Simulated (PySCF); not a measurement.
**FH2MgN (SMILES [NH2][Mg][F]), run twice**

Aim: the charge distribution of FH2MgN at CASSCF(4,6)/pcseg-0 (max memory mb 1860).

Program for the calculation: PySCF 2.14.0.

## (1) Starting point

FH2MgN: 5 atoms, total charge 0, spin state singlet. SMILES: `[NH2][Mg][F]`. Geometry: relaxed at PBE0-D4/def2-TZVP.

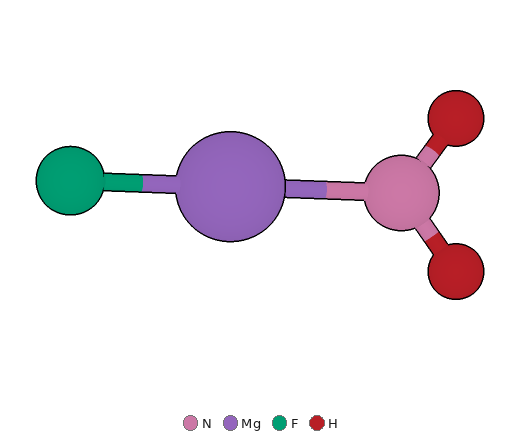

Viewed from a chosen angle; nitrogen pink, magnesium purple, fluorine teal, hydrogen red.

## (2) The input as first written

Contents of job.py:

```python
# [NH2][Mg][F]
import numpy
from pyscf import gto, scf, mcscf, lo

mol = gto.M(
    atom='''
N       -0.550500       0.605900      -0.218900
Mg       0.668100      -0.744500       0.240100
F        1.808300      -2.007900       0.669400
H       -0.549300       1.554100       0.125000
H       -1.326800       0.518800      -0.857000
''',
    verbose=4,
    spin=4,
    max_memory=1860,
    basis='pcseg-0',
)

mf = scf.ROHF(mol)
mf.max_cycle = 94
mf.kernel()

uhf = scf.addons.convert_to_uhf(mf)
uhf.kernel(uhf.make_rdm1(uhf.stability()[0], uhf.mo_occ))
noons, natorbs = mcscf.addons.make_natural_orbitals(uhf)
print('natural occupations', numpy.round(noons[:40], 4))
cas = mcscf.CASSCF(mf, 6, 4)
cas.fix_spin_(ss=6.0)
cas.kernel(natorbs)
energy = cas.e_tot
print(f'total energy: {energy:.8f} hartree')
dip = mf.dip_moment()
pop, q = mf.mulliken_pop()
quad = mf.quad_moment()
occ = mf.mo_coeff[:, mf.mo_occ > 0]
iaos = lo.vec_lowdin(lo.iao.iao(mol, occ), mf.get_ovlp())
c = iaos.T @ mf.get_ovlp() @ occ
pop_iao, q_iao = scf.hf.mulliken_pop(lo.iao.reference_mol(mol), (c * mf.mo_occ[mf.mo_occ > 0]) @ c.T, numpy.eye(c.shape[0]), verbose=0)
print('IAO charges', numpy.round(q_iao, 4))
dm_corr = cas.make_rdm1()
dip_corr = scf.hf.dip_moment(mol, dm_corr)
cas.analyze()
```

Command:

```bash
$ OMP_NUM_THREADS=1 python job.py
```

Standard output:

```text
PySCF version 2.14.0

[... 91 lines left out ...]
converged SCF energy = -353.575956663532
[... 122 lines left out ...]
sorting_mo_energy = False
[... 26 lines left out ...]
CASSCF energy = -353.619470668526
[... 2 lines left out ...]
Dipole moment(X, Y, Z, Debye):  4.67537, -5.18303,  1.76425
[... 45 lines left out ...]
Natural orbital (expansion on meta-Lowdin AOs) in CAS space
[... 200 lines left out ...]
spin of  4H =      0.01480
```

Run time: 1.8 s. Hardware: 1 thread of AMD EPYC 7R43 (Zen 3), shared host; peak memory 0.12 GiB.

## (3) Diagnosis

The run finished; that doesn't make the result usable.

The fault: the spin state typed doesn't suit the molecule. To mend it: multiplicity 1 in place of 5.

## (4) Try two

Contents of input.py:

```python
import numpy
from pyscf import gto, scf, mcscf, lo

mol = gto.Mole()
mol.atom = '''
N     -0.550500     0.605900    -0.218900
Mg     0.668100    -0.744500     0.240100
F      1.808300    -2.007900     0.669400
H     -0.549300     1.554100     0.125000
H     -1.326800     0.518800    -0.857000
'''
mol.verbose = 4
mol.max_memory = 1860
mol.charge = 0
mol.basis = 'pcseg-0'
mol.build()

calc0 = mol.RHF()
calc0.kernel()

uhf = scf.addons.convert_to_uhf(calc0)
uhf.kernel(uhf.make_rdm1(uhf.stability()[0], uhf.mo_occ))
noons, natorbs = mcscf.addons.make_natural_orbitals(uhf)
print('natural occupations', numpy.round(noons[:40], 4))
cas = mcscf.CASSCF(calc0, 6, 4)
cas.fix_spin_(ss=0.0)
cas.kernel(natorbs)
e_final = cas.e_tot
print(f'total energy: {e_final:.8f} hartree')
dip = calc0.dip_moment()
pop, q = calc0.mulliken_pop()
quad = calc0.quad_moment()
occ = calc0.mo_coeff[:, calc0.mo_occ > 0]
iaos = lo.vec_lowdin(lo.iao.iao(mol, occ), calc0.get_ovlp())
c = iaos.T @ calc0.get_ovlp() @ occ
pop_iao, q_iao = scf.hf.mulliken_pop(lo.iao.reference_mol(mol), (c * calc0.mo_occ[calc0.mo_occ > 0]) @ c.T, numpy.eye(c.shape[0]), verbose=0)
print('IAO charges', numpy.round(q_iao, 4))
dm_corr = cas.make_rdm1()
dip_corr = scf.hf.dip_moment(mol, dm_corr)
cas.analyze()
```

Command:

```bash
$ OMP_NUM_THREADS=1 python input.py
```

Standard output:

```text
PySCF version 2.14.0

[... 57 lines left out ...]
converged SCF energy = -354.014713109242
[... 28 lines left out ...]
converged SCF energy = -354.014713109243  <S^2> = 3.5527137e-15  2S+1 = 1
[... 25 lines left out ...]
sorting_mo_energy = False
[... 98 lines left out ...]
1-step CASSCF converged in  42 macro (593 JK 125 micro) steps
[... 3 lines left out ...]
CASSCF energy = -354.061261616555
[... 1 line left out ...]
total energy: -354.06126162 hartree
Dipole moment(X, Y, Z, Debye): -1.44781,  1.60781, -0.54866
[... 42 lines left out ...]
Dipole moment(X, Y, Z, Debye): -1.31812,  1.46411, -0.50003
[... 2 lines left out ...]
Natural orbital (expansion on meta-Lowdin AOs) in CAS space
[... 201 lines left out ...]
spin of  4H =      0.00000
```

Run time: 7.5 s. Hardware: 1 thread of AMD EPYC 7R43 (Zen 3), shared host; peak memory 0.12 GiB.

Atomic charges (e):

| atom | Mulliken | IAO |
| --- | --- | --- |
| N1 | -1.208 | -1.210 |
| Mg2 | +1.371 | +1.700 |
| F3 | -0.722 | -0.898 |
| H4 | +0.279 | +0.204 |
| H5 | +0.279 | +0.204 |

## (5) Results

At CASSCF(4,6)/pcseg-0 (max memory mb 1860):

| quantity | value |
| --- | --- |
| total energy | -354.06126 Eh |
| dipole moment (correlated density) | 2.03 D |
| HOMO energy (Hartree–Fock orbitals) | -9.46 eV |
| LUMO energy (Hartree–Fock orbitals) | 1.32 eV |
| HOMO–LUMO gap (Hartree–Fock orbitals) | 10.78 eV |

What this shows: Mulliken charges of the mean-field density run from -1.21 on N1 to +1.37 on Mg2.
